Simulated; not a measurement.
# HfBr4: from a guess to a relaxed structure

Aim: relax a trial structure of HfBr4 and see where it ends.

Method: DFT PBE, scalar-relativistic, plane waves, PAW.

**1. The starting structure**

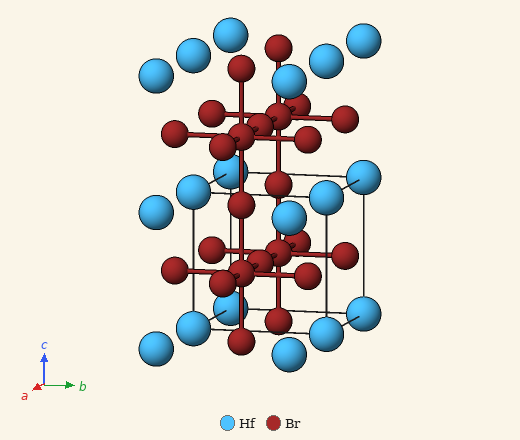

Start, viewed slightly off an axis; hafnium blue, bromine red. 2×1×2 cells are drawn. Atoms on the faces are drawn again on the opposite ones.

Structure file:

```cif
data_structure
_symmetry_space_group_name_H-M 'Pm-3m'
_symmetry_Int_Tables_number 221
_cell_length_a 5.2709
_cell_length_b 5.2709
_cell_length_c 5.2709
_cell_angle_alpha 90.000
_cell_angle_beta 90.000
_cell_angle_gamma 90.000
_cell_volume 146.44
loop_
_atom_site_label
_atom_site_type_symbol
_atom_site_symmetry_multiplicity
_atom_site_Wyckoff_symbol
_atom_site_fract_x
_atom_site_fract_y
_atom_site_fract_z
_atom_site_occupancy
Hf1 Hf 1 a 0.00000 0.00000 0.00000 1
Br1 Br 1 b 0.50000 0.50000 0.50000 1
Br2 Br 3 c 0.00000 0.50000 0.50000 1
```

A structure generator made this guess: species swapped into a database cell of Mn4N (Pm-3m, No. 221). The dimensions are guesses.

**2. Probe: one point on a coarse mesh**

input.yaml reads:

```yaml
crystal:
  lattice:
    - [5.27089739, 0.0, 0.0]
    - [0.0, 5.27089739, 0.0]
    - [0.0, 0.0, 5.27089739]
  atoms:
    - { symbol: Hf, position: [0.0, 0.0, 0.0] }
    - { symbol: Br, position: [0.5, 0.5, 0.5] }
    - { symbol: Br, position: [0.0, 0.5, 0.5] }
    - { symbol: Br, position: [0.5, 0.0, 0.5] }
    - { symbol: Br, position: [0.5, 0.5, 0.0] }
basis:
  ecutwfc: 420
kpoints:
  mp_grid: { grid: [4, 4, 4] }
hamiltonian:
  xc: pbe
scf:
  occupations: { method: gaussian, width: 0.1 }
  lower_state_search: "off"
output:
  forces: true
  stress: true
  eigenvalues: true
```

Command:

```sh
> dft run input.yaml --threads 1 --pin off --max-ram 2048MiB --backend cpu --events-out ev --progress --plain --runs-dir out
```

Standard output (excerpt; [...] marks lines left out):

```text
[...]
SCF converged after 12 iterations
Free energy (F): -26848.829973 eV
[...]
E sigma→0 (E₀):  -26848.804729 eV
Entropy (-TS):   -0.050488 eV (-10.098 meV/atom)
Fermi energy:    7.218500 eV
[...]
--- Forces (eV/Å), atoms counted from 1 ---
  atom   1  Hf    -0.00000000     0.00000000    -0.00000000
  atom   2  Br     0.00000000    -0.00000000    -0.00000000
  atom   3  Br     0.00000000     0.00000000    -0.00000000
  atom   4  Br     0.00000000     0.00000000    -0.00000000
  atom   5  Br    -0.00000000     0.00000000     0.00000000
[...]
--- Stress (GPa, compression-positive) ---
        5.431251      -0.000000       0.000000
        0.000000       5.431251       0.000000
        0.000000      -0.000000       5.431251
  P = ⅓ Tr σ = 5.4313 GPa (54.313 kbar)
--- Band table (eV; the first three rows and the last of 10) ---
[...]
```

It took 2.5 s on 1 thread of AMD EPYC 7B13 (Zen 3), shared host; peak memory 0.43 GiB.

From the probe: pressure 5.4 GPa, largest force 0.00 eV/Å, gap on this mesh none (metal). A cheap, loose relaxation comes first.

(Part 1 of 3 ends here.)
